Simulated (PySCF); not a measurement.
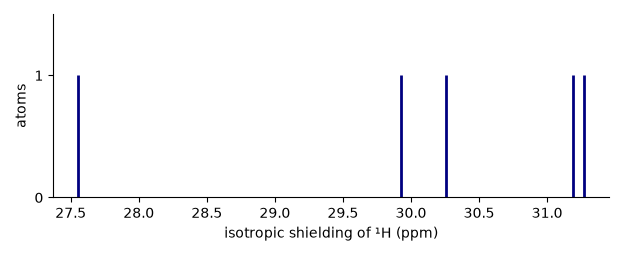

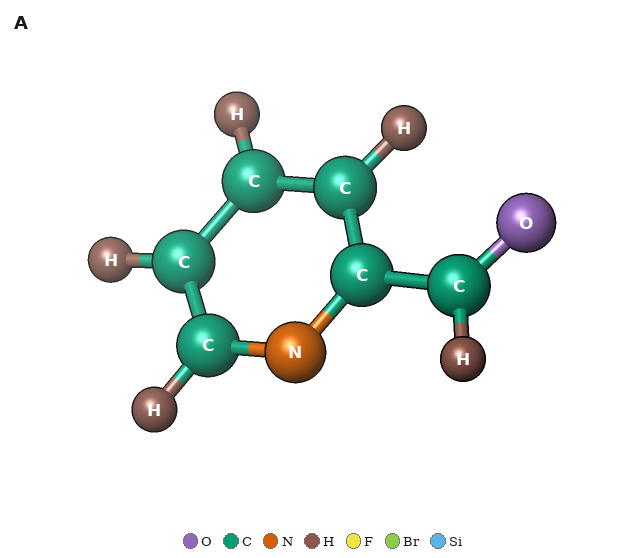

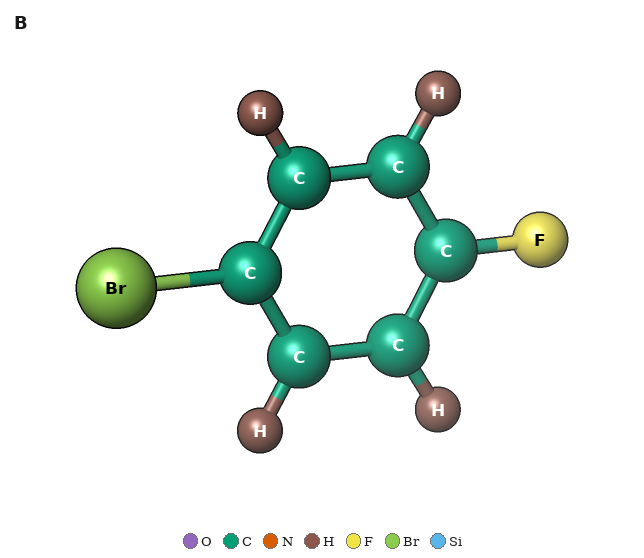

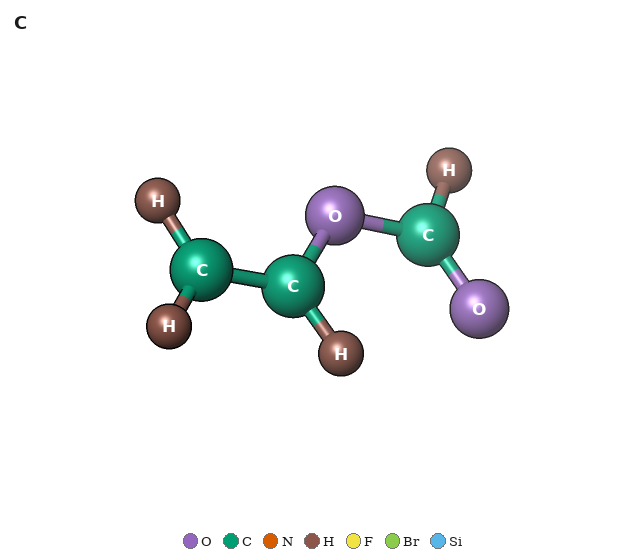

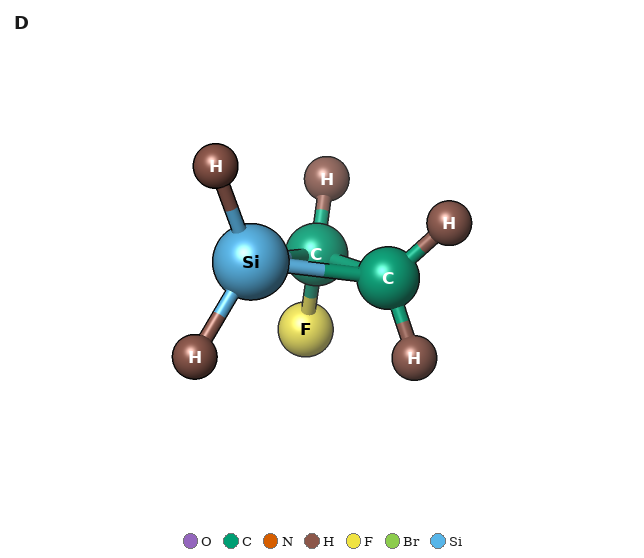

The sticks are computed shieldings of one of the molecules, for one fixed geometry (PBE0-D3(BJ)/def2-SVP) with near-equal lines merged to their mean. Low shielding means a high chemical shift. Method: GIAO PBE0/6-31G NMR shielding, non-relativistic, gas phase (PySCF 2.14.0).

**Match the spectrum to a structure.**

D, `F[C@@H]1C[SiH2]1`. Its 5 H atoms give lines at 27.56, 29.93, 30.26, 31.19, 31.27 ppm.

Time and hardware: 4 timed runs behind this (PBE0/6-31G NMR shielding; inputs of 9 to 13 atoms) took 3.2 to 12 s of wall time each, on one thread (processor not recorded).
